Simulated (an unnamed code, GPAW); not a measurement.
# Ballistic transport through a Cu chain with one Mg atom in line, cheap and dear, part 3 of 3

Aim: T(E), conductance and thermopower of a Cu chain with one Mg atom in line, and what cheaper settings cost in accuracy.

GPAW 26.7.0 and the unnamed code; unnamed-code plane waves; Landauer transmission by layers, zero bias (the session's first sound run).

So far, transmission at the Fermi level (one spin): step 2 (plane-wave reference (LDA)) 0.986; step 4 (GPAW, dzp, PBE, GPAW) 0.980; step 5 (GPAW, szp: basis = "szp(dzp)", PBE, GPAW) 0.982; step 6 (GPAW, sz: basis = "sz(dzp)", PBE, GPAW) 0.966; step 7 (revPBE in the dzp basis: xc = "revPBE") 0.977.

### Step 10. Density threshold 1e-06, smearing 0.025: conv = 1e-06 and width = 0.025

The Hamiltonian is taken from the last density. The density threshold is one of the tests that end the cycle; the energy must settle too, so a loose value may not be the test that decides. Smearing helps the SCF of a metal converge, but it blurs occupations at band edges near the Fermi level.

This step: GPAW LCAO, PAW setups; Landauer transmission from Green's functions with principal layers (ASE), zero bias (GPAW 26.7.0).

Contents of run.py:

```python
import json
import numpy as np
from ase import Atoms
from ase.transport.calculators import TransportCalculator
from gpaw import GPAW, FermiDirac
from gpaw.lcao.tools import get_lcao_hamiltonian
from scipy.linalg import eigh

# The junction with lead layers at both ends, along the third cell vector
device = Atoms(
    ['Cu', 'Cu', 'Cu', 'Cu', 'Cu', 'Mg', 'Cu', 'Cu', 'Cu', 'Cu', 'Cu'],
    positions=[
        [4.50000, 4.50000, 1.15000],
        [4.50000, 4.50000, 3.45000],
        [4.50000, 4.50000, 5.75000],
        [4.50000, 4.50000, 8.05000],
        [4.50000, 4.50000, 10.35000],
        [4.50000, 4.50000, 12.94690],
        [4.50000, 4.50000, 15.54380],
        [4.50000, 4.50000, 17.84380],
        [4.50000, 4.50000, 20.14380],
        [4.50000, 4.50000, 22.44380],
        [4.50000, 4.50000, 24.74380]],
    cell=[[9.0, 0.0, 0.0], [0.0, 9.0, 0.0], [0.0, 0.0, 25.8938]],
    pbc=True)

# One principal layer of the lead: the first 3 atoms of the device
lead = Atoms(
    ['Cu', 'Cu', 'Cu'],
    positions=[
        [4.50000, 4.50000, 1.15000],
        [4.50000, 4.50000, 3.45000],
        [4.50000, 4.50000, 5.75000]],
    cell=[[9.0, 0.0, 0.0], [0.0, 9.0, 0.0], [0.0, 0.0, 6.9]],
    pbc=True)

settings = dict(mode='lcao', basis='dzp', xc='PBE', h=0.2,
                occupations=FermiDirac(0.025), maxiter=250,
                mixer=dict(beta=0.1, nmaxold=8, weight=100.0),
                convergence=dict(density=1e-06))
energies = np.arange(-2, 2 + 1e-9, 0.05)
eta = 0.0001
n1, n2 = 1, 1
# k and -k transmit alike, so half of the mesh across the current serves
mesh = [(i, j) for i in range(n1) for j in range(n2) if (i, j) <= (-i % n1, -j % n2)]
weights = np.array([1 if (i, j) == (-i % n1, -j % n2) else 2 for i, j in mesh]) / (n1 * n2)

# [... helper functions left out ...]
fermi_lead = ground_state(lead, (1, 1, 16), 'lead.txt')
fermi_device = ground_state(device, (1, 1, 3), 'device.txt')
# [... loop over the mesh left out, but for ...]
        # Shift the lead onto the potential of the device's first layer
        shift = ((H[:, 0, 0] - H0[:, 0, 0]) / S0[0, 0]).real.mean()
# [...]
kT = 8.617333e-5 * 300
bias = [0.1, 0.2, 0.5, 1.0, 1.5, 2.0]
# [... integrals and printing left out ...]
```

On the command line:

```sh
OMP_NUM_THREADS=1 OPENBLAS_NUM_THREADS=2 python run.py
```

Log:

```text
basis functions: device 169, principal layer 45
Fermi level: lead -3.7050 eV, device -3.4968 eV; lead shifted by -0.0352 eV
largest coupling past the next layer 4.61e-05 eV, largest misfit of the first layer 0.067 eV
  E-E_F (eV)   T (one spin)  [channel counts left out]
    -2.000    9.2511e-01
    -1.950    9.3358e-01
    -1.900    9.4199e-01
    -1.850    9.5024e-01
    -1.800    9.5826e-01
    -1.750    9.6592e-01
    -1.700    9.7314e-01
    -1.650    9.7980e-01
    -1.600    9.8591e-01
    -1.550    9.9202e-01
    -1.500    9.9983e-01
    -1.450    1.0102e+00
    -1.400    1.0222e+00
    -1.350    1.0347e+00
    -1.300    1.0452e+00
    -1.250    1.0467e+00
[...]
1.650    8.9849e-01
     1.700    8.9352e-01
     1.750    8.8834e-01
     1.800    8.8294e-01
     1.850    8.7731e-01
     1.900    8.7146e-01
     1.950    8.6536e-01
     2.000    8.5903e-01
conductance at 300 K: 1.0507 G0 a cell; thermopower 10.27 uV/K
current from the zero-bias T(E) at 0.1 V: 8.1802 uA
current from the zero-bias T(E) at 0.2 V: 16.364 uA
current from the zero-bias T(E) at 0.5 V: 40.256 uA
current from the zero-bias T(E) at 1.0 V: 79.794 uA
current from the zero-bias T(E) at 1.5 V: 119.2 uA
current from the zero-bias T(E) at 2.0 V: 158.46 uA
```

This step gave:

| Item | Value |
| --- | --- |
| conductance | 1.051 G₀ |
| largest coupling past the next principal layer | 4.61e-5 eV |
| largest misfit of the first principal layer | 0.06690 eV |
| shift that aligns the lead | -0.03516 eV |
| transmission at the Fermi level (one spin) | 0.9783 |

One spin. Table of transmission, zone mean by energy, zero at the Fermi level:

```tsv
energy (eV)	transmission, zone mean
-2.000	0.925
-1.800	0.958
-1.600	0.986
-1.400	1.02
-1.250	1.05
-1.200	1.02
-1.000	1.06
-0.800	1.08
-0.600	1.07
-0.400	1.07
-0.200	1.07
-0.050	1.28
0.000	0.978
0.200	0.975
0.400	0.970
0.600	0.964
0.800	0.957
1.000	0.946
1.200	0.935
1.400	0.920
1.600	0.903
1.800	0.883
2.000	0.859
```

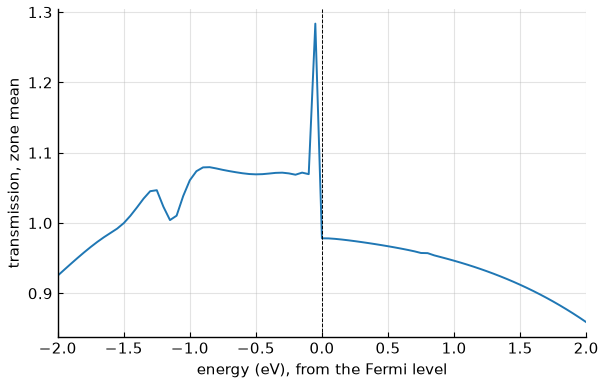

Transmission, zone mean against energy.

Not self-consistent under bias; the bias window is split evenly. Current through one cell, from the zero-bias transmission against bias:

```tsv
bias (V)	current through one cell, from the zero-bias transmission (μA)
0.100	8.18
0.200	16.4
0.500	40.3
1.000	79.8
1.500	119
2.000	158
```

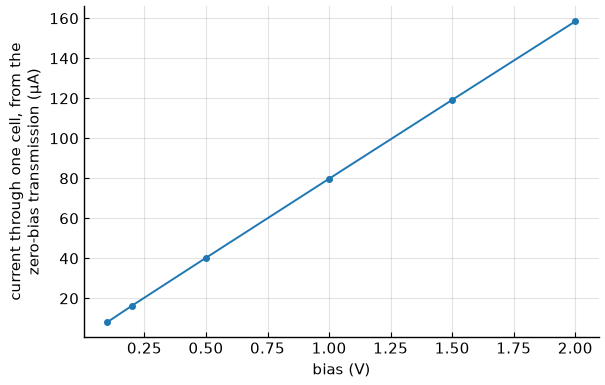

Current through one cell, from the zero-bias transmission against bias.

Transmission of the three most open eigenchannels against energy, zero at the Fermi level:

```tsv
energy (eV)	channel 1	channel 2 = channel 3
-2.000	0.925	0
-1.800	0.958	0
-1.600	0.986	7.0e-5
-1.400	0.999	0.0117
-1.200	0.946	0.0384
-1.000	0.983	0.0387
-0.800	0.991	0.0430
-0.600	0.989	0.0406
-0.400	0.984	0.0428
-0.200	0.978	0.0449
0.000	0.978	1.9e-9
0.200	0.975	0
0.400	0.970	0
0.600	0.964	0
0.800	0.957	0
1.000	0.946	0
1.200	0.935	0
1.400	0.920	0
1.600	0.903	0
1.800	0.883	0
2.000	0.859	0
```

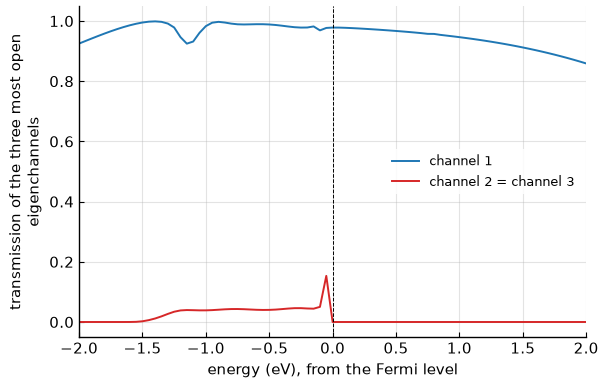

Transmission of the three most open eigenchannels, plotted against energy.

The conductance, 1.05 G₀, lies 7.2 % above that of the dzp run.

### Step 11. A second varied run

A last run, with other settings again.

Changes to run.py since step 10:

```diff
@@ -37,5 +37,5 @@
 settings = dict(mode='lcao', basis='dzp', xc='PBE', h=0.2,
-                occupations=FermiDirac(0.025), maxiter=250,
-                mixer=dict(beta=0.1, nmaxold=8, weight=100.0),
-                convergence=dict(density=1e-06))
+                occupations=FermiDirac(0.1), maxiter=60,
+                mixer=dict(beta=0.9, nmaxold=1, weight=1.0),
+                convergence=dict(density=0.0001))
 energies = np.arange(-2, 2 + 1e-9, 0.05)
```

Log:

```text
gpaw.KohnShamConvergenceError
```

No converged result was reached; the numbers in the log don't describe the system.

The fault put into the input: mixing far too strong, under a cap of 60 iterations, which ended the run (beta = 0.9, nmaxold = 1 and weight = 1.0).

### Step 12. Results

| Item | Value |
| --- | --- |
| conductance | 0.980 G₀ |
| transmission at the Fermi level, mean of the spins | 0.980 |

In the dzp basis the junction conducts 0.980 G₀ at 300 K, with T = 0.980 a spin at the Fermi level; the sz basis reaches that conductance within 10 %. Plane waves (LDA) give T = 0.986 there. At the Fermi level one eigenchannel carries the current (0.98). Measured against the first run (pw-lda), the nearest curve is that of dzp (r.m.s. 0.11) and the farthest that of pw-low (0.20). The geometry was built from estimated bond lengths and not relaxed, so the numbers describe this model structure. An evenly spaced straight chain is an idealisation: free chains tend to dimerise, zigzag or, where a band edge lies near the Fermi level, turn magnetic. The currents use the zero-bias T(E) throughout, which holds only while the bias is small against the distance to the nearest feature. The thermopower isn't quoted: it samples T(E) farther from the Fermi level than the conductance does, and the energy grid wasn't tested for it.

[Logs are printed without paths, hosts, clocks, repeated set-up lines and the standing remarks that a program may print on its own settings, such as how far it seeks lower states.]

[Hosts, paths, dates, database ids (printed as entryN), source tags and the programs' standing remarks are cut or masked in the printed files.]
